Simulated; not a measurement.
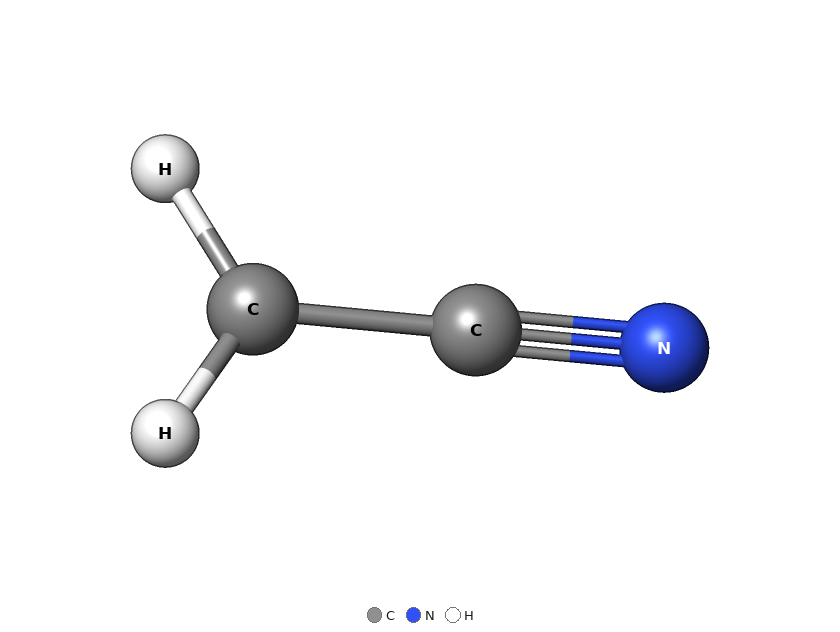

The picture shows the input geometry.

The calculation was set up as follows.

```yaml
crystal:
  periodic: [false, false, false]
  atoms:
    - {symbol: C, position_ang: [-0.303916, 0.342002, -0.317425]}
    - {symbol: C, position_ang: [0.458075, -0.524011, 0.433102]}
    - {symbol: N, position_ang: [1.103008, -1.256930, 1.068259]}
    - {symbol: H, position_ang: [-1.157112, -0.027098, -0.869588]}
    - {symbol: H, position_ang: [-0.050156, 1.392337, -0.355649]}
basis:
  gaussian: {orbitals: "6-31G*"}
magnetization: {spin_polarized: true, initial_magnetization: 1}
hamiltonian: {xc: {name: PBE}, dispersion: d3bj}
md: {timestep: 0.5 fs, n_steps: 50, ensemble: nvt_nose_hoover, temperature: 700, initial_velocities: maxwell_boltzmann, seed: 227}
```

It was started with:

```sh
dft run in.yaml --threads 2 --pin off --events-out ev --progress --plain --max-ram 31744MiB --backend cpu
```

Output (its end):

```
mean field -3589.73385901 eV, -131.9202861097 hartree, gradient 2.9e-5 eV, S^2 0.761586; 1 other end points of the search recorded, 0 dependent functions left out
the calculation of the forces begins
reference -3589.73387546 eV, -131.9202867141 hartree; 11, 10 occupied and 38, 39 virtual orbitals, 590 factors
md step    50: t =    25.00 fs  T =   292.2 K  F+E_penalty+E_count = -3589.79778518 eV  E_kin = 0.113297 eV  conserved = -3589.68751676 eV  (30 SCF iters)
Total energy: -3589.79780163 eV, -131.9226359576 hartree
Atom 0 at    -0.289817     0.346914    -0.277857 Å, force    -2.546296     0.342921    -2.083932 eV/Å
Atom 1 at     0.478547    -0.547474     0.331145 Å, force     1.970448    -1.402665     2.658156 eV/Å
Atom 2 at     1.082111    -1.238137     1.110386 Å, force    -0.165869     0.094088    -0.847282 eV/Å
Atom 3 at    -1.168843    -0.097774    -0.822241 Å, force     0.583546     0.758718     0.255943 eV/Å
Atom 4 at    -0.159970     1.422923    -0.244986 Å, force     0.158171     0.206938     0.017114 eV/Å
Dipole moment:    -0.360191     0.411131    -0.369348 e Å
```

Self-consistency was reached.

Timing: the calculation behind this (5 atoms in its input) took 23 s on 2 threads (processor not recorded). The program was a development build.
